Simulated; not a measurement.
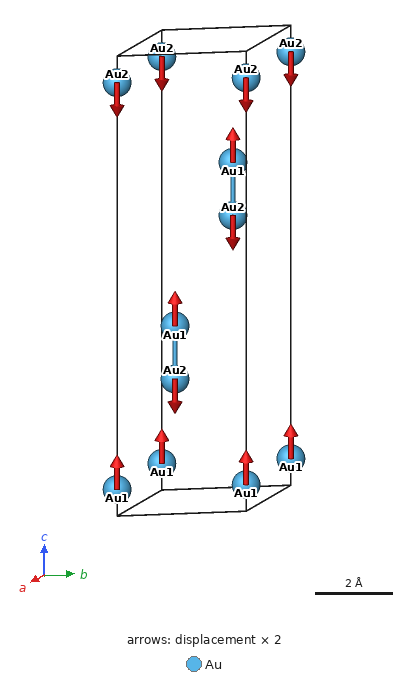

A relaxation of a crystal of Au (built on the O_166 type) (coarse preliminary run). The starting structure is drawn; red arrows show the displacements (the part carried along by the change of the cell is left out), magnified 2 times.

The picture is a ball-and-stick view of the conventional cell (3 times the calculation's cell), seen slightly off an axis. Lengths and directions refer to the drawn axes.

Case: O type (R-3m, No. 166).

The calculation used DFT PBE, scalar-relativistic, plane waves, PAW.

Input
```yaml
crystal:
  lattice:
    - [1.7193997166, 0.9926958892, 4.1172122671]
    - [-1.7193997166, 0.9926958892, 4.1172122671]
    - [0.0, -1.9853917785, 4.1172122671]
  atoms:
    - { symbol: Au, position: [0.0577, 0.0577, 0.0577] }
    - { symbol: Au, position: [0.9423, 0.9423, 0.9423] }
basis:
  ecutwfc: 420
kpoints:
  mp_grid: { grid: [6, 6, 6] }
hamiltonian:
  xc: pbe
scf:
  occupations: { method: gaussian, width: 0.1 }
  lower_state_search: "off"
output:
  forces: true
  stress: true
  eigenvalues: true
relax:
  adjacent_minimum: "off"
  f_tol: 0.04
  max_steps: 70
  cell: { stress_tol: 0.4 }
```

Q: What did the optimiser do to the structure, and how much energy did it gain?

A: The largest moves relative to the cell, 0.48 Å, are those of Au1 and Au2. Au1 goes along +c. The volume changes by −11.1 %, with a = b 3.439 → 2.853 Å (−17.0 %), c 12.352 → 15.951 Å (+29.1 %). Among the contacts that change: Au1–Au2 1.425 → 2.792 Å, Au1–Au1 3.439 → 2.853 Å, Au1–Au2 (another image) 3.345 → 3.015 Å. The space group stays R-3m (No. 166). The energy falls by 30596 meV per atom in 12 accepted moves (14 points after the start). The largest force component goes from 270 to 0.0066 eV/Å. Pressure: 484.37 GPa at the start and −0.26 GPa at the end. At 2 points the geometry stayed and the basis and grid were re-selected for the new cell (energy shift of 24.4 meV per atom at most each time).

Cost: the PBE cell relaxation behind this (2 atoms in its input) took 25 s on one thread (processor not recorded). The program was a development build.
